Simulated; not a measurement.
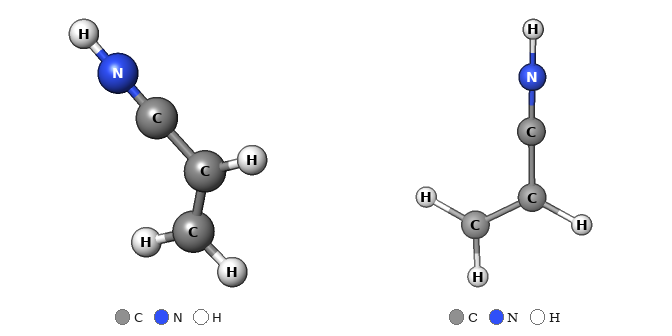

(Drawn from a calculation with the program.)

Two views of one molecule.

The species has charge +1 and is a spin singlet.

Question: Count the atoms of each element.

Answer: C₃H₄N⁺, 8 atoms: 3 carbon, 4 hydrogen and 1 nitrogen.

Question: How many bonds of each kind are drawn?

Answer: 3 C–H, 2 C–C, 1 C–N, 1 N–H. Sticks follow a distance rule.

Question: Give the symmetry (Schoenflies symbol).

Answer: Cs.

Question: How many sets of symmetry-equivalent atoms are there?

Answer: 8: 1 C, 1 N, 1 C, 1 C, 1 H, 1 H, 1 H, 1 H.

Timing: the run behind this (8 atoms in its input) needed 5.5 s of wall time on 2 threads of Arm Neoverse V2. The host was shared, so the time is rough. The program was a development build.
